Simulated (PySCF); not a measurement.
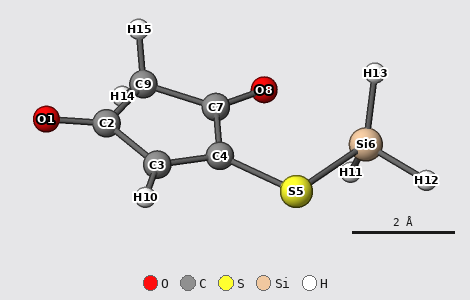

Fig. 1: The input geometry (ball-and-stick view, seen at a tilt; atoms are numbered from 1 in the order of the input). Bond lengths as drawn: C–C 1.36 to 1.53 Å, C–H 1.07 to 1.09 Å, C–O 1.21 Å, C–S 1.70 Å, H–Si 1.45 to 1.47 Å and S–Si 2.22 Å.

## Spin–spin coupling calculation, with input and output: C$_{5}$H$_{6}$O$_{2}$SSi

C$_{5}$H$_{6}$O$_{2}$SSi, computed with PBE0/6-31G indirect spin-spin coupling, non-relativistic, gas phase (PySCF 2.14.0).

Some settings of this run were made unusual or wrong on purpose. The geometry comes from this level: GFN2-xTB. Figures and captions count atoms from 1; the log counts them from 0 in places.

## The input
```
{"job": {"kind": "j", "xc": "PBE0", "basis": "6-31G", "scf": {"aux": "def2-universal-jfit", "max_cycle": 59}}, "charge": 0, "multiplicity": 1}
O     -3.354249    -1.250119    -0.365553
C     -2.218016    -0.856823    -0.252149
C     -0.990543    -1.570439    -0.557598
C      0.100910    -0.798217    -0.303097
S      1.762659    -1.132819    -0.481569
Si     2.706095     0.758742     0.194898
C     -0.320061     0.517042     0.202727
O      0.447828     1.403423     0.511271
C     -1.816117     0.533699     0.257238
H     -0.977594    -2.576034    -0.935064
H      2.454509     1.788168    -0.797669
H      4.076609     0.277729    -0.028134
H      2.535256     0.883368     1.631248
H     -2.233064     1.323367    -0.370871
H     -2.178636     0.706902     1.272409
```

The first line tells a small driver script what to run in PySCF; the rest is the geometry in Å.

Machine: 1 CPU thread, shared host.

Launched with:
```bash
OMP_NUM_THREADS=1 python <driver script> task.json out
```

## Log
```
final grid: 134360 points
cycle   1  E = -1030.1622328483  dE =  1.927e+00  |g| = 1.060e+00  |ddm| = 4.384e+00
cycle   2  E = -1029.0921138294  dE =  1.070e+00  |g| = 2.505e+00  |ddm| = 6.186e+00
cycle   3  E = -1030.4057242640  dE = -1.314e+00  |g| = 1.576e-01  |ddm| = 4.789e+00
cycle   4  E = -1030.4110742087  dE = -5.350e-03  |g| = 9.050e-02  |ddm| = 3.704e-01
cycle   5  E = -1030.4131718781  dE = -2.098e-03  |g| = 2.261e-02  |ddm| = 1.535e-01
cycle   6  E = -1030.4133039977  dE = -1.321e-04  |g| = 7.678e-03  |ddm| = 3.482e-02
cycle   7  E = -1030.4133164883  dE = -1.249e-05  |g| = 2.890e-03  |ddm| = 1.230e-02
cycle   8  E = -1030.4133184938  dE = -2.005e-06  |g| = 9.173e-04  |ddm| = 5.376e-03
cycle   9  E = -1030.4133186394  dE = -1.457e-07  |g| = 4.599e-04  |ddm| = 1.546e-03
cycle  10  E = -1030.4133186815  dE = -4.207e-08  |g| = 1.238e-04  |ddm| = 8.377e-04
cycle  11  E = -1030.4133186850  dE = -3.516e-09  |g| = 2.384e-05  |ddm| = 2.216e-04
cycle  12  E = -1030.4133186852  dE = -1.905e-10  |g| = 8.088e-06  |ddm| = 6.326e-05
converged SCF energy = -1030.4133186852

Indirect spin-spin couplings (Hz)
  i      j    bonds     total        FC       PSO       DSO        SD
  0 O    5 Si   5     -0.385    -0.324    -0.033    -0.021    -0.006
  0 O    9 H    3     -1.167    -1.389     0.158     0.064         -
  0 O   10 H    6     -0.606    -0.722     0.026     0.090         -
  0 O   12 H    6     -0.602    -0.719     0.026     0.091         -
  0 O   13 H    3     -0.645    -1.064     0.350     0.069         -
  0 O   14 H    3     -0.647    -1.066     0.349     0.070         -
  1 C    5 Si   4     -0.197    -0.237     0.001     0.028     0.011
  1 C    9 H    2     -2.165    -1.610    -0.430    -0.125         -
  1 C   10 H    5     -0.901    -0.827     0.035    -0.108         -
  1 C   12 H    5     -0.897    -0.823     0.035    -0.109         -
  1 C   13 H    2     -6.473    -6.484    -0.103     0.114         -
  1 C   14 H    2     -6.459    -6.470    -0.102     0.113         -
  2 C    5 Si   3     -1.147    -1.287     0.115     0.046    -0.021
  2 C    9 H    1    176.747   175.854    -0.198     1.091         -
  2 C   10 H    4      2.046     2.187     0.046    -0.187         -
  2 C   11 H    4      0.223     0.450     0.046    -0.274         -
  2 C   12 H    4      2.028     2.170     0.046    -0.188         -
  2 C   13 H    3      3.275     3.490     0.059    -0.274         -
  2 C   14 H    3      3.269     3.484     0.058    -0.273         -
  3 C    5 Si   2      0.205     0.039     0.170    -0.016     0.012
  3 C    9 H    2     -5.858    -4.605    -1.062    -0.190         -
  3 C   10 H    3     -1.851    -1.784    -0.082     0.016         -
  3 C   11 H    3      4.455     4.844    -0.051    -0.337         -
  3 C   12 H    3     -1.845    -1.778    -0.082     0.014         -
  3 C   13 H    3      1.320     1.459     0.044    -0.183         -
  3 C   14 H    3      1.303     1.441     0.044    -0.182         -
  4 S    5 Si   1     11.684    12.144     1.560    -0.020    -1.999
  4 S    9 H    3     -0.530    -0.164    -0.368     0.001         -
  4 S   10 H    2      0.320     0.298     0.055    -0.033         -
  4 S   11 H    2     11.148    11.001     0.130     0.017         -
  4 S   12 H    2      0.306     0.283     0.056    -0.034         -
  4 S   13 H    4     -0.199    -0.123    -0.001    -0.075         -
  4 S   14 H    4     -0.198    -0.122    -0.001    -0.075         -
  5 Si   6 C    3     -1.278    -1.224    -0.005    -0.010    -0.040
  5 Si   7 O    4     -3.557    -4.104     0.497     0.044     0.006
  5 Si   8 C    4      0.384     0.327     0.027     0.035    -0.006
  5 Si  10 H    1   -263.197  -263.656     1.264    -0.371    -0.435
  5 Si  11 H    1   -161.087  -161.555     1.171    -0.328    -0.374
  5 Si  12 H    1   -263.223  -263.682     1.265    -0.370    -0.436
  5 Si  13 H    5     -0.201    -0.302    -0.053     0.135     0.019
  5 Si  14 H    5     -0.201    -0.302    -0.053     0.135     0.019
  6 C    9 H    3     10.515    10.782     0.087    -0.354         -
  6 C   10 H    4      1.098     1.155    -0.052    -0.005         -
  6 C   11 H    4     -1.343    -0.976    -0.007    -0.360         -
  6 C   12 H    4      1.098     1.157    -0.052    -0.007         -
  6 C   13 H    2     -5.905    -5.938    -0.122     0.155         -
  6 C   14 H    2     -5.915    -5.949    -0.123     0.156         -
  7 O    9 H    4      1.215     1.067    -0.073     0.221         -
  7 O   10 H    5    -11.394   -11.242     0.082    -0.234         -
  7 O   11 H    5    -10.927   -11.163     0.001     0.235         -
  7 O   12 H    5    -11.451   -11.301     0.085    -0.234         -
  7 O   13 H    3     -1.369    -1.721     0.314     0.038         -
  7 O   14 H    3     -1.376    -1.727     0.314     0.037         -
  8 C    9 H    3      2.633     2.889     0.185    -0.441         -
  8 C   10 H    5      0.940     1.000     0.058    -0.118         -
  8 C   11 H    5      0.374     0.585     0.066    -0.277         -
  8 C   12 H    5      0.949     1.009     0.058    -0.119         -
  8 C   13 H    1    159.654   157.577     0.975     1.102         -
  8 C   14 H    1    159.657   157.579     0.975     1.103         -
  9 H   10 H    5     -1.758    -1.113     0.247    -0.892         -
  9 H   11 H    5     -0.426     0.275     0.179    -0.880         -
  9 H   12 H    5     -1.754    -1.108     0.247    -0.894         -
  9 H   13 H    4     -2.190    -1.163     0.692    -1.720         -
  9 H   14 H    4     -2.199    -1.172     0.692    -1.719         -
 10 H   11 H    2      8.522     9.905     0.049    -1.432         -
 10 H   12 H    2     -0.338     2.442     0.162    -2.941         -
 10 H   13 H    6     -0.305    -0.261     0.052    -0.097         -
 10 H   14 H    6     -0.807    -0.329     0.289    -0.768         -
 11 H   12 H    2      8.517     9.891     0.048    -1.423         -
 11 H   13 H    6     -0.883    -0.123     0.227    -0.987         -
 11 H   14 H    6     -0.882    -0.122     0.227    -0.987         -
 12 H   13 H    6     -0.808    -0.329     0.288    -0.767         -
 12 H   14 H    6     -0.309    -0.264     0.052    -0.098         -
 13 H   14 H    2    -28.485   -28.007     1.153    -1.631         -
```

## Outcome

| quantity | value |
| --- | --- |
| outcome | converged |
| total energy | −1030.413319 hartree |
| HOMO | −7.20 eV |
| LUMO | −2.98 eV |
| dipole moment | 1.76 D |
| wall time | 16 s |
| peak memory | 0.56 GiB |

Some settings of this run were drawn to be unusual or wrong. It converged; results that depend on the unusual settings are not reference values.

Hardware used: one thread of Arm Neoverse V2. The machine was shared with other jobs.
